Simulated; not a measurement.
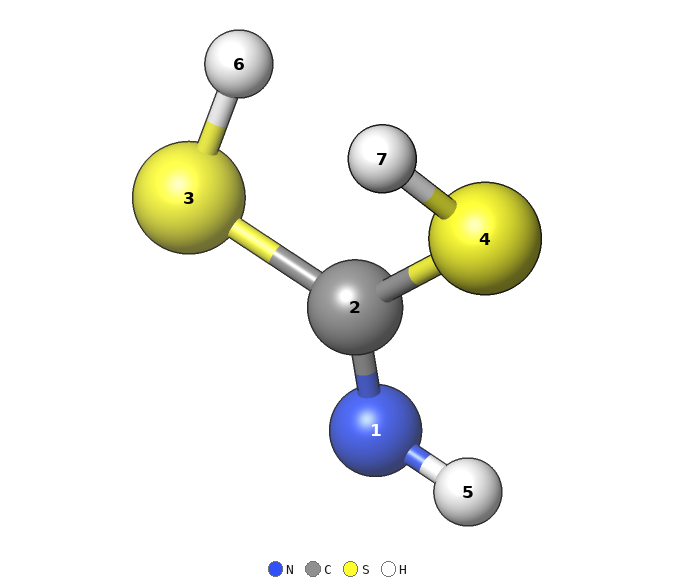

Atoms carry their numbers in the input. The computed structure is the end point of a PBE0-D4/def2-TZVP optimisation. No frequency run is at hand to confirm it as a minimum.

Give these bond angles: C2–N1–H5, N1–C2–S3, N1–C2–S4, S3–C2–S4, C2–S3–H6, C2–S4–H7.

| angle | degrees |
| --- | --- |
| C2–N1–H5 | 112.6 |
| N1–C2–S3 | 117.5 |
| N1–C2–S4 | 123.6 |
| S3–C2–S4 | 118.9 |
| C2–S3–H6 | 96.9 |
| C2–S4–H7 | 97.5 |

Cost: the PBE0-D4/def2-TZVP relaxation behind this (7 atoms in its input) took 22 s of wall time on 2 threads of Intel Xeon Platinum 8488C. The host was shared, so the time is rough. The program was a development build.
